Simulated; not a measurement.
# Bi on the Ga site in GaN: how the atoms around it move

Bi on the Ga site in GaN, a crystal with space group F4̄3m: charge state +1, in a supercell of 54 atoms whose total spin moment was set to 1 μB. The atoms were relaxed with r²SCAN.

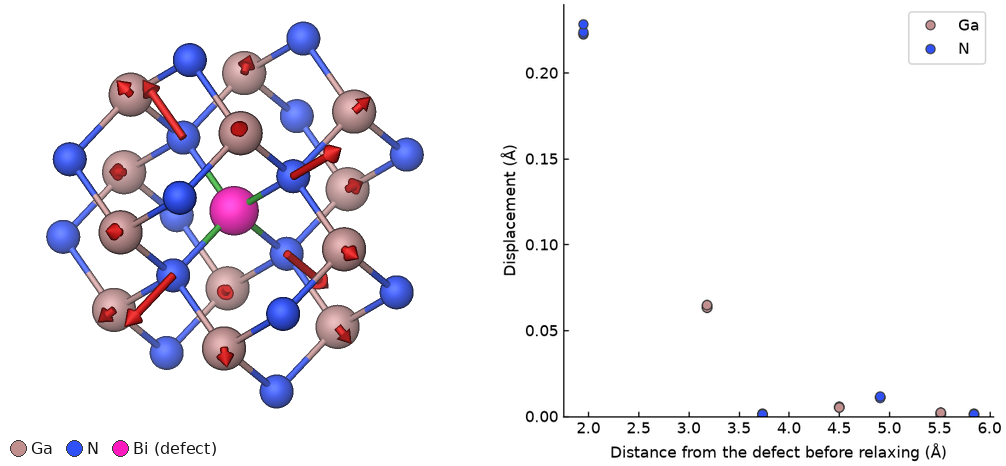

Left: the surroundings of the defect before relaxing, with arrows 7 times as long as the displacements. Right: how far each other atom moves.

The nearest neighbours of the Bi atom are four N. Their distance from it grows from 1.95 to 2.17 Å on average. The largest displacement of another atom is 0.23 Å; beyond 4.8 Å, half the shortest distance between a defect and its periodic image, no atom moves by more than 0.02 Å.

Run time: 10 min on 4 threads of Arm Neoverse V2, shared host (relaxation of atoms, r2SCAN, spin-polarised, Ga26BiN27, 54 atoms, charge +1, k-mesh 2×2×2, cutoff 500 eV).
